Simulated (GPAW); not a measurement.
# Where the electrons go in MgO

MgO in the hexagonal space group P6₃mc, with a = 3.315 Å and c = 5.121 Å. Plotted is the PBE density from GPAW (a 550 eV cutoff and 7 × 7 × 4 k-points) minus the superposed densities of free spherical atoms, in a plane that holds the shortest Mg–O distance. The geometry is the one relaxed with PBE. Red marks more electrons than in the free atoms, blue fewer; grey discs hide the 0.65 Å about each nucleus in or near the plane.

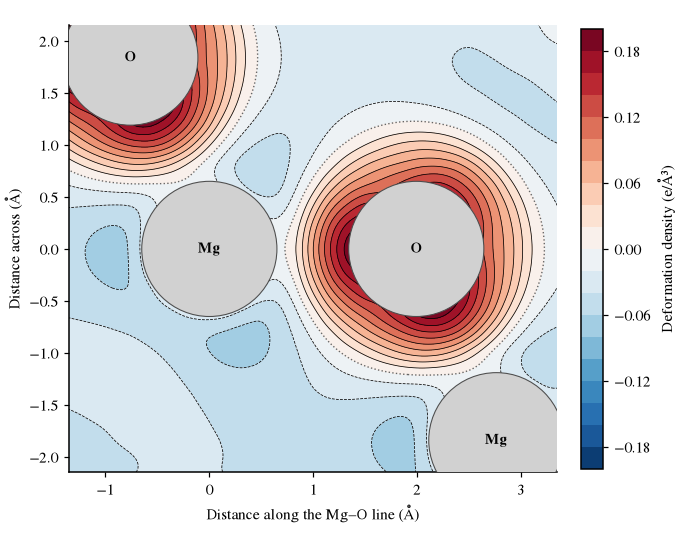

Mg and O are 1.99 Å apart. Halfway between them the deformation density is 0.083 e/Å³. Counted over the region closer to an atom than to any other, the charges are O −0.43 e and Mg +0.43 e (positive where electrons were lost). Charges counted in this way are much smaller than oxidation numbers. MgO normally takes another structure (Fm3̄m).

Values given without a source come from calculations.

The run (GPAW, SCF and density, PBE, MgO, 4 atoms, k-mesh 7×7×4, cutoff 550 eV) took 14 s on 4 MPI ranks of Arm Neoverse N1, shared host.
